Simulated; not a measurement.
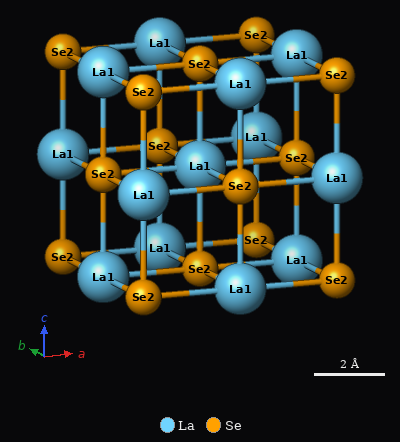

**Figure 1.** The structure as given in the input (ball-and-stick view of the cell 4 times as large as that of the calculation, set on its symmetry axes, seen slightly off an axis; atoms are numbered from 1 in the order of the input). An atom can appear more than once, as a periodic image.

## LaSe: density-of-states calculation

System: LaSe (Fm-3m, 2 atoms in the cell).
Method: DFT PBEsol+U by linear response, scalar-relativistic, plane waves, PAW, no spin polarisation.

It belongs to a series of runs on one base structure; here: U by linear-response. Figures and captions count atoms from 1; the log counts them from 0 in places.

**Output**
```
Warning: output.stress: scf.convergence.dr2_threshold = 1e-7 eV (the SCF's general default) is looser than the 2e-10 eV advised for a printed stress (1e-10 eV for each atom of the cell: 2). What an SCF threshold leaves in a stress goes as its square root, and in the free energy as the threshold itself, and one threshold admits the most on a small cell: of the crystals measured, under no hybrid functional and no lock of the moments, on runs that ended without the residual-converged pass, on stresses that held no estimate of that error, the worst erred by over 100 MPa in a component at 1e-7 eV an atom and by under 5 at 1e-10. Set scf.convergence.dr2_threshold to 2e-10 eV or tighter. The threshold is an SCF's pass mark: one that does not reach it within its budget of iterations ends unconverged, or closes short of it on a stop that the run arms, and scf.convergence.dr2_threshold's page says what that costs each kind of run
La: projections on atomic orbitals take those of the free atom [Kr 4d10] 4f0 5s2 5p6 5d1 6s2, of charge +0.00 (hamiltonian.pseudopotentials.projection_atoms); the dataset's partial waves leave at most 1.9e-5 of an orbital's norm unspanned inside its sphere
Se: projections on atomic orbitals take those of the free atom [Ar] 3d10 4s2 4p4, of charge +0.00 (hamiltonian.pseudopotentials.projection_atoms); the dataset's partial waves leave at most 2.3e-6 of an orbital's norm unspanned inside its sphere
Engine: dft, aarch64-unknown-linux-gnu
Pseudopotentials: kind: paw
Pseudopotential: La, paw, valence charge 11, recommended cutoff 420 eV (normal), La.paw
Pseudopotential: Se, paw, valence charge 16, recommended cutoff 420 eV (normal), Se.paw
Functional definition: PBEsol
  exchange = pbesol_x
  correlation = pbesol_c
davidson cushion auto → on  (block headroom 4 < Hubbard manifold empty extent 7; pin scf.eigensolver.cushion to override)
LR-U cycle 1: input U_eff = [0.000] eV
Crystal: 2 atoms, lattice volume = 55.306 Å³
Basis set: ecut = 420 eV, 1067 PW (Γ), exchange–correlation on 60×60×60 points (8 copies of the dense FFT grid, shifted against one another)
Bands: 18, of which v1, the nominal top of the filled ones, is band 14 counted from 1 (13 counted from 0)
Symmetry: 48 space group operations
Space group: Fm-3m (ITA 225), of the structure as read, at distance tolerance 3.8e-5 Å
k-points: 29 of 512
Non-local potential: La, projectors of the file, l = 0: 3, l = 1: 2, l = 2: 2, l = 3: 3
Non-local potential: Se, projectors of the file, l = 0: 2, l = 1: 2, l = 2: 3, l = 3: 1
PAW form: soft (Blöchl's): semilocal exchange-correlation on the pseudo side does not see the compensation charge
PAW frozen core: La, regenerated for the run's functional, and the local potential with it (the file was generated under x = pbe(κ = 0.804, μ = 0.2195149727645171), c = pbe(β = 0.06672455060314922))
PAW frozen core: Se, regenerated for the run's functional, and the local potential with it (the file was generated under x = pbe(κ = 0.804, μ = 0.2195149727645171), c = pbe(β = 0.06672455060314922))
PAW one-centre angular grid: La, 590 points (default); XC on 64 Gauss nodes
PAW one-centre angular grid: Se, 590 points (default); XC on 64 Gauss nodes
Initial density: superposition of atomic densities (chi_scale 0.1, normalization cell, long waves kept (reshape's long-wave potential 0.00 eV rms))
Initial wavefunctions: pseudopotential atomic-orbital guess
Functional: x = pbesol(κ = 0.804, μ = 0.12345679012345678), c = pbesol(β = 0.046)
iter 1 solved again at ethr=1.67e-2 eV; its pass at ethr=1.00e-1 eV (dr2=4.50e0 eV) is discarded
SCF iter   1: F=—  HF=-11590.784689 eV  |F-HF|=—  |Δ(HF+E_count)|=         —  Δρ=6.25e-2  dr2=4.54e0  ethr=1.67e-2  ⟨swp⟩=2.7  Hψ=2622  notcnv=0
preconditioner: auto → Kerker (q_TF=auto, 2.421 Å⁻¹)  [metal: Δε(μ)=0.026 eV  Ē_g=10.303 eV  σ=0.050 eV  W_gap=0.29  n_scr=14 (ndim 8)  ℏωp=19.3 eV  f_vac=0.000  D(μ)=2.97/eV (n_scr^D=26)]
SCF iter   2: F=—  HF=-11589.754826 eV  |F-HF|=—  |Δ(HF+E_count)|=    1.03e0  Δρ=2.72e-2  dr2=5.85e-1  ethr=1.67e-2  ⟨swp⟩=4.6  Hψ=1494  notcnv=0
preconditioner: auto → none  [insulator: Δε(μ)=0.060 eV  Ē_g=11.419 eV  σ=0.050 eV  W_gap=0.57  n_scr=14 (ndim 8)  ℏωp=19.3 eV  f_vac=0.000  D(μ)=1.48/eV (n_scr^D=14)  ε∞_Penn≈3.9]
iter 3 solved again at ethr=1.07e-4 eV; its pass at ethr=2.17e-3 eV (dr2=2.89e-2 eV) is discarded
SCF iter   3: F=—  HF=-11589.547188 eV  |F-HF|=—  |Δ(HF+E_count)|=   2.08e-1  Δρ=9.11e-3  dr2=2.64e-2  ethr=1.07e-4  ⟨swp⟩=4.3  Hψ=2974  notcnv=0
SCF iter   4: F=—  HF=-11589.534534 eV  |F-HF|=—  |Δ(HF+E_count)|=   1.27e-2  Δρ=3.27e-3  dr2=3.51e-3  ethr=9.78e-5  ⟨swp⟩=5.0  Hψ=1726  notcnv=0  defer=17
SCF iter   5: F=—  HF=-11589.532923 eV  |F-HF|=—  |Δ(HF+E_count)|=   1.61e-3  Δρ=5.71e-4  dr2=1.23e-4  ethr=1.30e-5  ⟨swp⟩=4.2  Hψ=1480  notcnv=0  defer=1
SCF iter   6: F=—  HF=-11589.532925 eV  |F-HF|=—  |Δ(HF+E_count)|=   2.52e-6  Δρ=9.73e-5  dr2=5.78e-6  ethr=4.57e-7  ⟨swp⟩=4.2  Hψ=1636  notcnv=0  defer=1
SCF iter   7: F=—  HF=-11589.532926 eV  |F-HF|=—  |Δ(HF+E_count)|=   1.16e-6  Δρ=3.09e-5  dr2=7.91e-7  ethr=2.14e-8  ⟨swp⟩=4.8  Hψ=1410  notcnv=0
SCF iter   8: F=—  HF=-11589.532926 eV  |F-HF|=—  |Δ(HF+E_count)|=   2.11e-7  Δρ=1.31e-5  dr2=1.52e-7  ethr=2.93e-9  ⟨swp⟩=3.6  Hψ=1189  notcnv=0
SCF iter   9: F=—  HF=-11589.532926 eV  |F-HF|=—  |Δ(HF+E_count)|=   3.10e-8  Δρ=4.76e-6  dr2=1.44e-8  ethr=5.62e-10  ⟨swp⟩=4.2  Hψ=1235  notcnv=0
SCF iter  10: F=—  HF=-11589.532926 eV  |F-HF|=—  |Δ(HF+E_count)|=   2.41e-9  Δρ=9.01e-7  dr2=6.67e-10  ethr=5.33e-11  ⟨swp⟩=4.4  Hψ=1414  notcnv=0
SCF iter  11: F=—  HF=-11589.532926 eV  |F-HF|=—  |Δ(HF+E_count)|=  2.18e-11  Δρ=2.14e-7  dr2=3.02e-11  ethr=2.47e-12  ⟨swp⟩=4.6  Hψ=1444  notcnv=0
SCF iter  12: F=-11589.532926 eV  HF=-11589.532926 eV  |F-HF|=1.09e-11  |Δ(HF+E_count)|=    0.00e0  Δρ=7.00e-8  dr2=5.19e-12  ethr=1.00e-12  ⟨swp⟩=2.3  Hψ=1044  notcnv=0
SCF 1 converged in 12 iterations: F = -11589.532926 eV  dr2 = 5.19e-12
  greatest PAW one-centre occupation: 1.000 electrons in one spin orbital (limit 2), on the Se atom at site 1 (counted from 0), in its partial waves of l = 2
LR-U reference ψ shed before the perturbed-orbit SCFs — 0.01 GiB of wavefunction and exchange-operator storage released
NSCF: frozen V_eff on 29 k-points
NSCF: frozen V_eff on 130 k-points
DFPT response loops at q = (0, 0, -0.5) (fractional): preconditioner auto → Kerker (q_TF=auto, 2.421 Å⁻¹) (partly filled bands, converged f_vac=0.000); β = 1.00, the filter's whole step (`scf.mixing.beta` (0.50) is not read by the response loops under this deck's `scf.mixing.preconditioner`; to damp them name `kerker` or `kerker_dos`, under which they read `scf.mixing.beta`, and type it under 1.00, their step now; both keys bind the ground state too); Broyden in place of MSR1
NSCF: frozen V_eff on 118 k-points
DFPT response loops at q = (0, -0.5, -0.5) (fractional): mixed as the last ones told, above
NSCF: frozen V_eff on 29 k-points
DFPT response loops at q = (0, 0, 0) (fractional): mixed as the last ones told, above
LR-U cycle 1: largest |computed − input| of the U and V asked for = 3.6945 eV
LR-U result after 1 cycle(s), on the 2×2×2 q mesh at shift [0, 0, 0]:
  orbit [0]: n₀ = 0.2403, χ₀ = -0.1638 eV⁻¹, χ = -0.1019 eV⁻¹, U = 3.695 eV (written back: yes)
  q = [0.0000, 0.0000, 0.0000], weight 0.1250: sites [0] shifted on 29 pairs of k-points with 26 bands, 6 passes, the loops' stops and last bands leave some 1.9e-5 eV⁻¹ in χ
  q = [0.0000, 0.0000, -0.5000], weight 0.5000: sites [0] shifted on 65 pairs of k-points with 26 bands, 4 passes, the loops' stops and last bands leave some 4.9e-5 eV⁻¹ in χ
  q = [0.0000, -0.5000, -0.5000], weight 0.3750: sites [0] shifted on 59 pairs of k-points with 26 bands, 6 passes, the loops' stops and last bands leave some 2.5e-5 eV⁻¹ in χ
SCF iter   1: F=—  HF=-11590.194324 eV  |F-HF|=—  |Δ(HF+E_count)|=         —  Δρ=5.13e-2  dr2=2.74e0  ethr=3.10e-3  ⟨swp⟩=4.1  Hψ=2080  notcnv=0
preconditioner: auto → none  [insulator: Δε(μ)=0.065 eV  Ē_g=11.757 eV  σ=0.050 eV  W_gap=0.51  n_scr=14 (ndim 8)  ℏωp=19.3 eV  f_vac=0.000  D(μ)=2.38/eV (n_scr^D=14)  ε∞_Penn≈3.7]
SCF iter   2: F=—  HF=-11589.382731 eV  |F-HF|=—  |Δ(HF+E_count)|=   8.12e-1  Δρ=2.41e-2  dr2=3.99e-1  ethr=3.10e-3  ⟨swp⟩=4.8  Hψ=1525  notcnv=0  defer=11
SCF iter   3: F=—  HF=-11589.230202 eV  |F-HF|=—  |Δ(HF+E_count)|=   1.53e-1  Δρ=1.07e-2  dr2=3.52e-2  ethr=1.48e-3  ⟨swp⟩=4.4  Hψ=1226  notcnv=0  defer=11
SCF iter   4: F=—  HF=-11589.213994 eV  |F-HF|=—  |Δ(HF+E_count)|=   1.62e-2  Δρ=1.24e-3  dr2=1.80e-3  ethr=1.30e-4  ⟨swp⟩=4.2  Hψ=1178  notcnv=0  defer=11
SCF iter   5: F=—  HF=-11589.213227 eV  |F-HF|=—  |Δ(HF+E_count)|=   7.67e-4  Δρ=2.05e-4  dr2=4.46e-5  ethr=6.68e-6  ⟨swp⟩=2.6  Hψ=925  notcnv=0  defer=11
SCF iter   6: F=—  HF=-11589.213225 eV  |F-HF|=—  |Δ(HF+E_count)|=   1.39e-6  Δρ=9.17e-5  dr2=8.74e-6  ethr=1.65e-7  ⟨swp⟩=2.3  Hψ=949  notcnv=0  defer=10
SCF iter   7: F=—  HF=-11589.213223 eV  |F-HF|=—  |Δ(HF+E_count)|=   2.63e-6  Δρ=5.68e-6  dr2=2.20e-8  ethr=3.70e-10  ⟨swp⟩=10.6  Hψ=4396  notcnv=0
SCF iter   8: F=-11589.213222 eV  HF=-11589.213222 eV  |F-HF|=1.20e-9  |Δ(HF+E_count)|=   2.16e-8  Δρ=9.14e-7  dr2=4.38e-10  ethr=8.15e-11  ⟨swp⟩=8.4  Hψ=3352  notcnv=0
SCF 2 converged in 8 iterations: F = -11589.213222 eV  dr2 = 4.38e-10
SCF converged after 8 iterations
Free energy (F): -11589.213222 eV
Harris-Foulkes:  -11589.213222 eV  (|F-HF|=1.20e-9)
Internal energy: -11589.211370 eV  (E = F + TS)
E sigma→0 (E₀):  -11589.212296 eV
Entropy (-TS):   -0.001852 eV (-0.926 meV/atom)
Fermi energy:    12.266425 eV
--- Per-component energies (eV) ---
  E_band       = -379.006926
  E_kinetic    = 313.474140
  E_local      = -2804.645258  (includes V_loc(G=0)·N_el)
  E_nonlocal   = -497.729008
  E_hartree    = 1351.678240
  E_xc         = -243.662716
  E_vxc        = -247.960904  (∫ρ·V_xc dr)
  E_hubbard    = 0.227555  (on-site DFT+U / exact-exchange correction)
  E_vhub       = 0.225134  (the Hubbard potential's part of the band-sum identity)
  E_paw        = -7195.413891  (= ΣΔE_a)
  E_vpaw       = 154.272602  (= ΣTr[D̂ρ^β])
  E_aug_tail   = -0.000626  (compensation charges beyond the density's cutoff)
  E_ewald      = -2514.317766
  E_core_change = 1.177960  (= ΣΔE_core)
  E_smearing   = -0.001852  (= −TS)
  E_closure    = 0.000000  (closes the sum)
  Σ components = -11589.213222   (vs F -11589.213222, Δ=0.00e0)
--- Forces (eV/Å), atoms counted from 1 ---
  atom   1  La     0.00000000    -0.00000000     0.00000000
  atom   2  Se    -0.00000000    -0.00000000    -0.00000000
  max |Σ_I F_I| component: 1.97e-29 eV/Å
--- Stress (GPa, compression-positive) ---
       -0.205042       0.000000      -0.000000
        0.000000      -0.205042      -0.000000
        0.000000       0.000000      -0.205042
  P = ⅓ Tr σ = -0.2050 GPa (-2.050 kbar)
--- Band table (eV; the first three rows and the last of 29) ---
  k-point 0: bands = ["-36.2941", "-36.2941", "-36.2845", "-36.2845", "-36.2845", "-21.3473", "-4.8551", "-4.8551", "-4.8551", "-1.9741", "9.3830", "9.3830", "9.3830", "12.1706", "12.1706", "12.1706", "13.0673", "13.0673"]
  k-point 1: bands = ["-36.2941", "-36.2941", "-36.2845", "-36.2845", "-36.2845", "-21.3399", "-5.0363", "-4.8605", "-4.8605", "-1.7437", "8.7249", "8.9957", "8.9957", "12.2618", "12.4253", "12.4253", "13.6522", "13.6522"]
  k-point 2: bands = ["-36.2940", "-36.2940", "-36.2844", "-36.2844", "-36.2844", "-21.3221", "-5.3980", "-4.8732", "-4.8732", "-1.2548", "7.6282", "8.3309", "8.3309", "12.5581", "13.0951", "13.0951", "14.6505", "14.6505"]
  k-point 28: bands = ["-36.2942", "-36.2940", "-36.2844", "-36.2844", "-36.2843", "-21.2798", "-5.2263", "-5.2171", "-5.2171", "-1.3529", "7.6692", "8.4448", "8.4448", "12.8884", "12.8884", "14.8518", "14.9944", "14.9944"]
Occupation matrices written to [file]
--- Löwdin populations: 2 sites ---
  site symbol       q [e]
     0     La     10.8020
     1     Se     16.1470
  spilling = 0.001891 (of n_electrons = 27.000000)
--- Occupation matrices: 1 shell (run DFT+U table (all-electron-ortho-atomic); ε = 3.34e-4) ---
  La0 f_4F: site group Oh (m-3m)
  La0 f_4F -      Tr n = 0.0622  λ = 0.004 0.006 0.006 0.006 0.013 0.013 0.013  [xyz 1.00 (A2u 1.00) A2u(1.00) | 3× z(x2-y2) 0.33 (T2u 1.00) T2u(1.00) | 3× z3 0.33 (T1u 1.00) T1u(1.00)]
  Tr n, λ and their labels are of the run-group-symmetrised matrices; stabiliser: 96 of 96 elements of G0×{1,Θ} (closed), max defect 5.6e-17 at τ = 7.1e-5
```

**File populations.tsv**
```
# site	symbol	l	j	q
# orbitals = lowdin
# n_electrons = 27.000000
# spilling = 0.001891
# projection_atom_La: [Kr 4d10] 4f0 5s2 5p6 5d1 6s2
# projection_atom_Se: [Ar] 3d10 4s2 4p4
0	La	0_5S	-	1.955594
0	La	0_6S	-	0.397443
0	La	1_5P	-	5.973676
0	La	2_5D	-	2.338942
0	La	3_4F	-	0.136322
1	Se	0_4S	-	1.660680
1	Se	1_4P	-	4.486454
1	Se	2_3D	-	9.999835
```

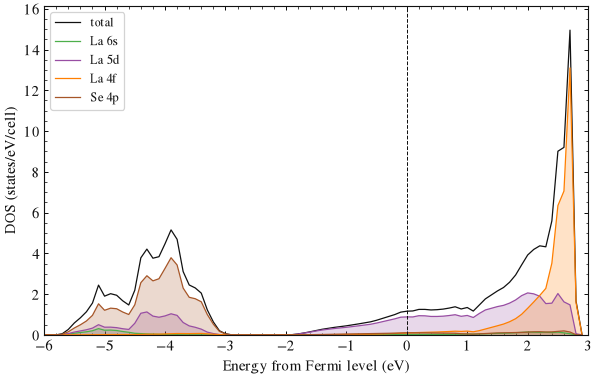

**Figure 2.** Density of states (projected on Löwdin-orthogonalised atomic shells), with energies from the Fermi level. There are states at the Fermi level: a metal at this level of theory.

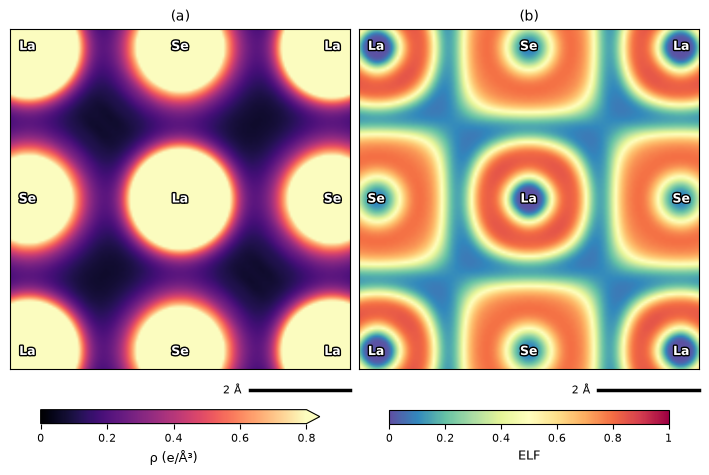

**Figure 3.** (a) valence pseudo-density; (b) electron localisation function on the (001) plane of the conventional cell. The section cuts through La and Se sites. La–Se (3.02 Å): ρ at the midpoint is about 0.22 e/Å³; the ELF peaks at about 0.80 in the valence shell of Se, 0.8 Å from its nucleus, and drops to about 0.15 between the two atoms; no shared pair; the contact is polar. Away from the nuclei the density in this plane falls to 0.07 e/Å³ at its lowest. The strong features right at La lie inside the PAW spheres (semicore, d or f shells) and say nothing about bonding. Core electrons are frozen (PAW), so the fields are smoothed inside the atomic spheres.

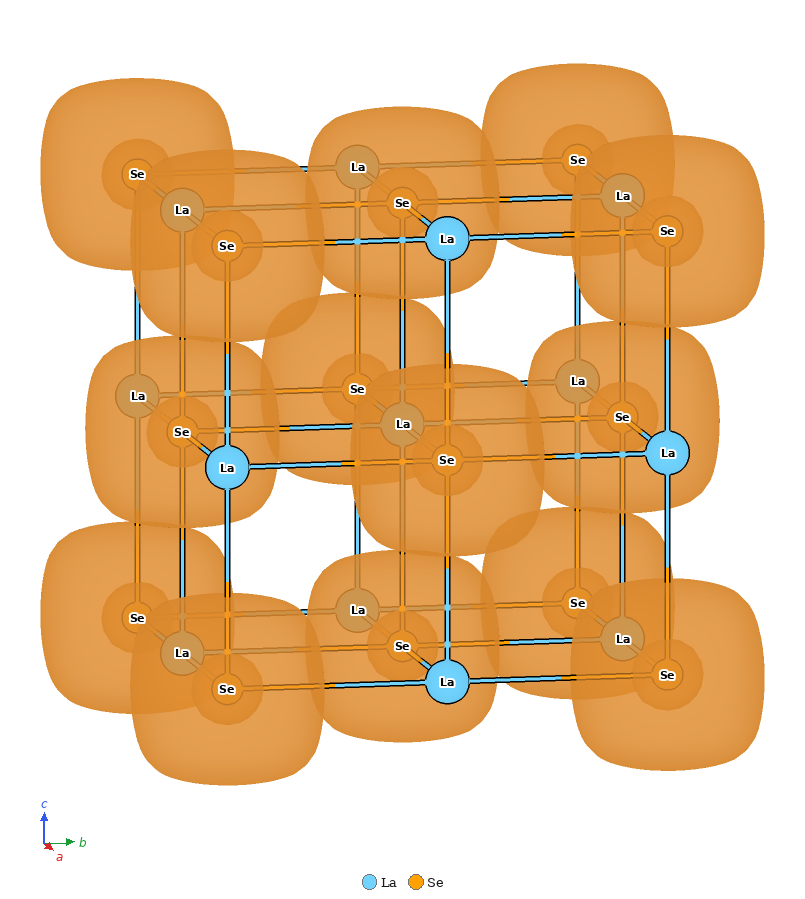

**Figure 4.** Isosurface of the electron localisation function at 0.55 (orange), seen slightly off an axis. Core shells and regions of very low density are left out. Sticks mark near contacts. The outline is the cell set on symmetry axes. Values along the shortest contacts: La–Se (3.02 Å): the ELF peaks at about 0.80 in the valence shell of Se, 0.8 Å from its nucleus, and drops to about 0.15 between the two atoms (a polar contact without a shared pair, in a metal).

This output came from the following input.

**Input**
```yaml
crystal:
  lattice:
    - [0.0, 3.0240000793, 3.0240000793]
    - [3.0240000793, 0.0, 3.0240000793]
    - [3.0240000793, 3.0240000793, 0.0]
  atoms:
    - { symbol: La, position: [0.5, 0.5, 0.5] }
    - { symbol: Se, position: [0.0, 0.0, 0.0] }
basis:
  ecutwfc: 420
  ecutrho_ratio: 4
kpoints:
  mp_grid: { grid: [8, 8, 8] }
hamiltonian:
  xc: pbesol
  hubbard:
    sites: [{ species: La, l: f, u_eff: linear-response }]
    lr: { qmesh: [2, 2, 2] }
scf:
  occupations: { method: gaussian, width: 0.05 }
output:
  forces: true
  stress: true
  eigenvalues: true
  populations: true
  hubbard: { sites: [{ species: La, l: f }] }
  dos: { projected: true, de: 0.02 }
  write_density: true
  write_potential: true
  elf: true
  volumetric_format: npy
```

Launch command:
```bash
dft run input.yaml --threads 4 --pin off --max-ram 6144MiB --backend cpu --events-out ev --progress --plain --runs-dir out
```

**Results in brief**

- outcome: converged
- space group (tolerance 0.01 Å): Fm-3m (225)
- electrons treated: 27
- free energy: −11589.2132 eV
- Fermi energy: 12.266 eV
- gap on the k-point mesh: none (metallic)
- pressure: −0.21 GPa
- largest force (length of the vector): under 0.001 eV/Å
- hardware: 4 threads of Arm Neoverse N1, 24 GiB of memory available, shared host
- wall time: 18 s (CPU time 65 s)
- peak memory: 0.61 GiB

**Notes**

Warnings of the run: the SCF threshold is looser than advised for the printed stress.
